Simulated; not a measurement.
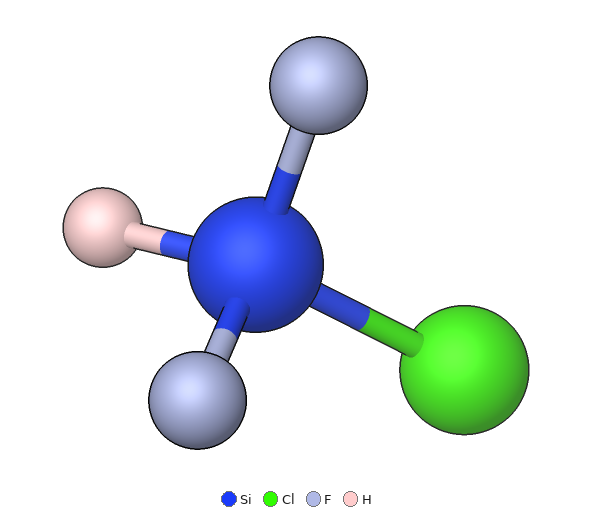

A ball-and-stick model of a molecule. Every bond is drawn as one stick, whatever its order.

Question: Give the formula.

Answer: ClF2HSi, 5 atoms: 1 chlorine, 2 fluorine, 1 hydrogen and 1 silicon.

Question: What is the point group of this geometry?

Answer: Cs.

Question: How many sets of symmetry-equivalent atoms are there?

Answer: 4: 1 Si, 1 Cl, 2 F, 1 H.

Question: Count the bonded pairs by element.

Answer: 2 F–Si, 1 Cl–Si, 1 Si–H. Sticks follow a distance rule.

The parts below concern this one geometry. Atoms keep their numbers from picture to picture. Computed geometry: PBE0-D4/def2-TZVP optimisation.

**Shape**

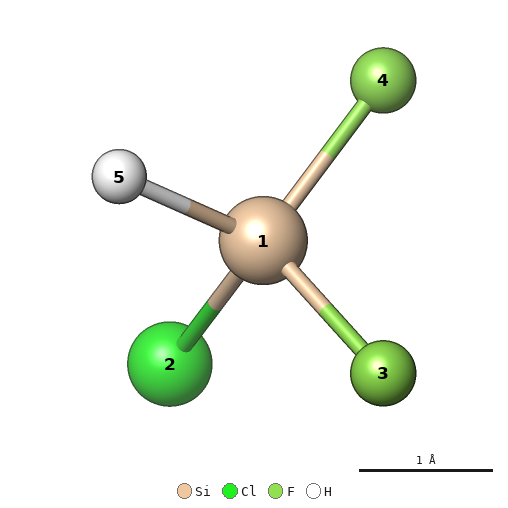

Numbered structure.

Estimate the angles Cl2–Si1–F3, Cl2–Si1–H5, F3–Si1–F4, F3–Si1–H5.

```csv
angle,degrees
Cl2–Si1–F3,109.0
Cl2–Si1–H5,111.5
F3–Si1–F4,107.7
F3–Si1–H5,109.8
```

**Electronic properties**

Level of theory: RKS PBE0-D4/def2-TZVPP.

Computed properties:

- HOMO energy (Kohn–Sham orbital): −10.01 eV
- LUMO energy (Kohn–Sham orbital): 0.59 eV
- HOMO–LUMO gap: 10.60 eV

**Dipole moment**

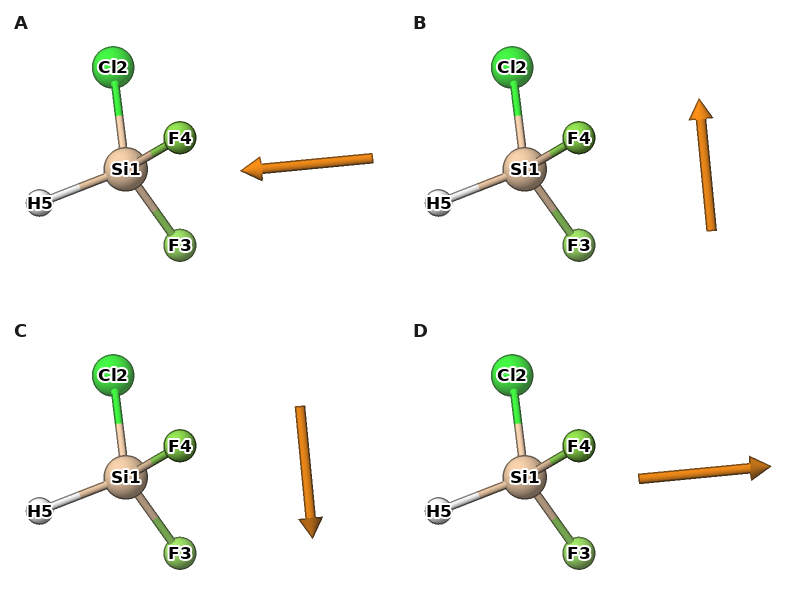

The same molecule four times, each with an arrow. Properties computed with RKS PBE0-D4/def2-TZVP.

Question: Which arrow points along the dipole moment, from the negative to the positive end?

Answer: A. The dipole moment is 1.19 D; it points from the side of F3, F4 to the side of H5 (the outermost atoms at the two ends).

**Vibrations**

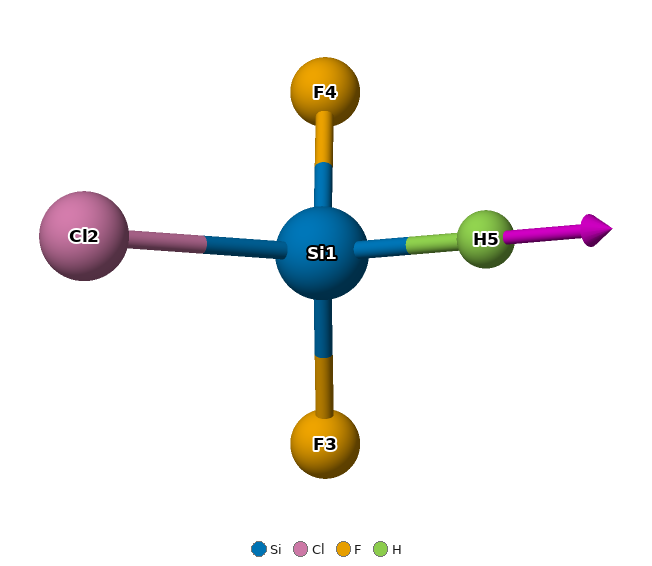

The arrows show one normal mode. Harmonic vibrations computed with RKS PBE0-D4/def2-TZVP at a stationary point of the same level.

Question: Describe the motion.

Answer: Mostly Si–H stretching.

Question: Estimate its harmonic wavenumber.

Answer: 2337 cm⁻¹; it is mode 9 of 9 counted from the lowest.

Wall-clock times with 5 atoms in the input: PBE0-D4/def2-TZVPP, 1.8 s; PBE0-D4/def2-TZVP relaxation, 10 s; PBE0-D4/def2-TZVP vibrational analysis, 18 s. They ran on 4 threads of Arm Neoverse V1. Launch command: `dft run in.yaml --threads 4 --pin off --events-out ev --progress --plain --max-ram 9574MiB`. The times give a sense of scale, and aren't a controlled comparison. The hosts were shared with other jobs. The program was a development build.
